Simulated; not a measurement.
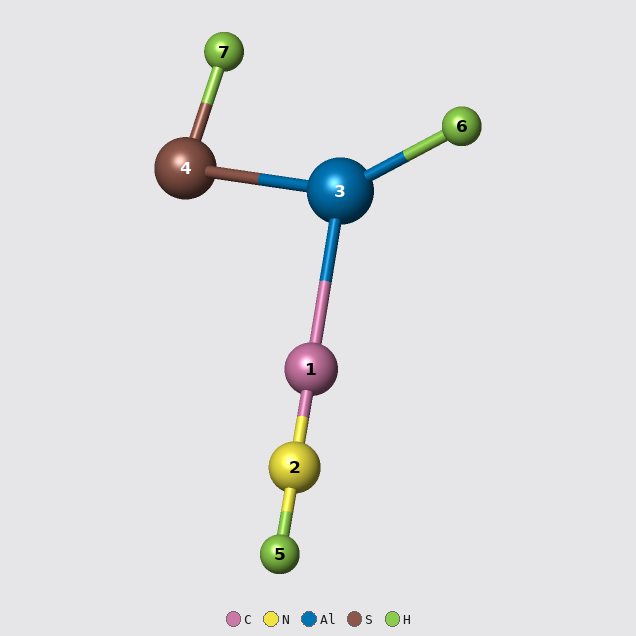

Charge +1, singlet. Computed geometry: PBE0-D4/def2-TZVP optimisation. No frequency run is at hand to confirm it as a minimum.

Q: What is the geometry at C1?

A: C1 has 2 neighbours (N2 at 1.14, Al3 at 2.07 Å); the arrangement is linear.

Q: How are the neighbours of atom 3 arranged?

A: Al3 has 3 neighbours (C1 at 2.07, S4 at 2.13, H6 at 1.55 Å); the arrangement is trigonal planar.

Q: Describe the coordination of atom 2.

A: N2 has 2 neighbours (C1 at 1.14, H5 at 1.01 Å); the arrangement is linear.

Q: What is the geometry at S4?

A: S4 has 2 neighbours (Al3 at 2.13, H7 at 1.35 Å); the arrangement is bent.

A run of the PBE0-D4/def2-TZVP calculation behind this (7 atoms in its input) took 29 s (wall time) on 2 threads of Arm Neoverse V2. The host was shared, and the program was a development build.
